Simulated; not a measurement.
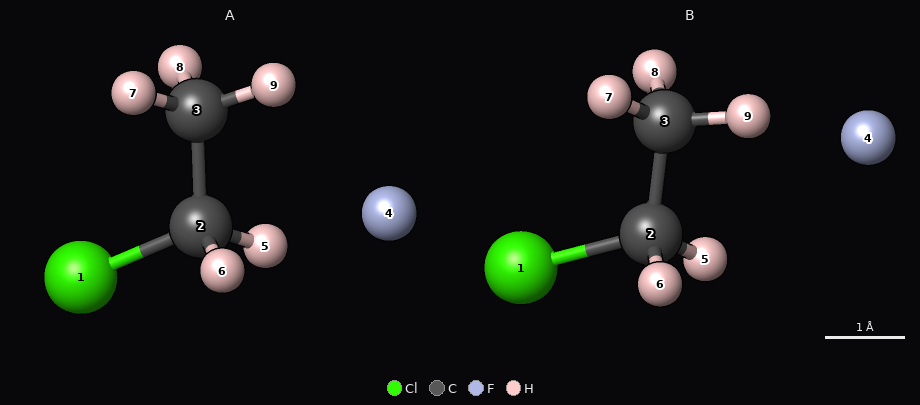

Two geometries of C2H5ClF (charge −1) (started from a transition state, displaced along its imaginary mode), drawn at one scale. One is the start of a relaxation, the other its converged end. A ball-and-stick model, seen at a tilt.

The calculation used RKS PBE0-D4/def2-TZVPD. Set-up: force threshold 0.005 eV/Å; at most 200 steps.

**Which geometry has the lower energy?**

Structure B is the relaxed one. After 12 accepted moves (13 points after the start) the energy has fallen by 13.1 kJ/mol. The largest force component goes from 1.6 to 0.0044 eV/Å. The line search rejected the trial step at point 9 of the run, counted from 0. F4 moves most after the best rigid fit: 1.03 Å. Largest moves by element: F 1.03 Å, H 0.44 Å, Cl 0.29 Å, C 0.17 Å. Some distances before and after: Cl1–C2 1.788 → 1.845 Å, C2–H6 1.119 → 1.088 Å, C2–H5 1.112 → 1.088 Å, C3–H9 1.119 → 1.142 Å. Among the angles between lasting bonds that change: H5–C2–H6 102.9° → 108.9°, Cl1–C2–H5 109.1° → 104.3°, C2–C3–H9 109.0° → 104.2°. Cost: 41 s on 4 threads of Arm Neoverse V1, on a shared host.

Limits of the set-up: the start holds two separate molecules, 2.2 Å apart at their closest, whose relative position is a soft coordinate.
